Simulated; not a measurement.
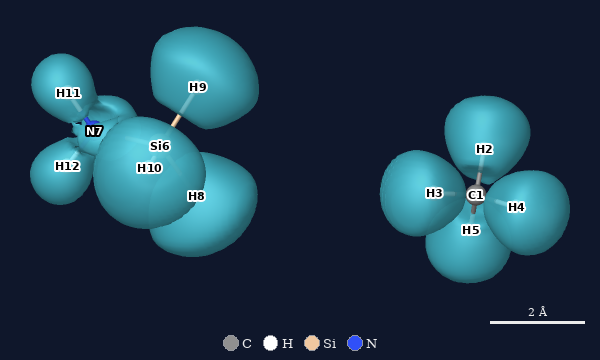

The picture shows: CH$_{4}$···H$_{5}$NSi (SMILES C.[SiH3]N). Isosurface of the electron localisation function at 0.8 (cyan), seen at a tilt. Only the valence region is drawn (cores and ρ < 0.01 e/Å³ removed).

Geometry: rigid move from PBE0-D4/def2-TZVP.

Theory: RKS PBE0-D4/def2-TZVPPD.

Input file:

```
crystal:
  periodic: [false, false, false]
  atoms:
    - {symbol: C, position_ang: [-0.108300, -0.177596, -2.590370]}
    - {symbol: H, position_ang: [-0.828034, 0.625381, -2.434015]}
    - {symbol: H, position_ang: [0.832563, 0.076839, -2.102423]}
    - {symbol: H, position_ang: [0.062584, -0.310337, -3.658385]}
    - {symbol: H, position_ang: [-0.499019, -1.102824, -2.167568]}
    - {symbol: Si, position_ang: [0.225177, 0.331258, 4.974612]}
    - {symbol: N, position_ang: [0.069893, 0.475258, 6.681803]}
    - {symbol: H, position_ang: [-0.448235, -0.927017, 4.562463]}
    - {symbol: H, position_ang: [-0.437624, 1.507964, 4.356300]}
    - {symbol: H, position_ang: [1.623842, 0.281671, 4.451004]}
    - {symbol: H, position_ang: [0.309309, 1.343377, 7.132961]}
    - {symbol: H, position_ang: [0.301936, -0.307647, 7.271550]}
basis:
  gaussian: {orbitals: "def2-TZVPPD.json"}
hamiltonian: {xc: pbe0, dispersion: d4}
output: {orbitals: {seedname: orbitals}}
```

Run with:

```sh
dft run in.yaml --threads 4 --pin off --events-out ev --progress --plain --max-ram 9574MiB
```

> Describe the localisation domains.

The surface consists of seven regions around hydrogen nuclei and one joined region spread over several atoms (H, N), in which their bonds and any lone pairs are merged.

Values along some short contacts:
Si–N (1.72 Å): the ELF peaks at about 0.90 between the atoms (a shared but strongly polarised pair). N–H (1.01 Å): the ELF climbs to about 1 towards the hydrogen, as it does in any bond to H; a covalent bond by its length.

Run time: a run of the PBE0-D4/def2-TZVPPD calculation behind this (12 atoms in its input) took 2 s of wall time on 4 threads of Arm Neoverse V1. The host was shared, so the time is rough. The program was a development build.
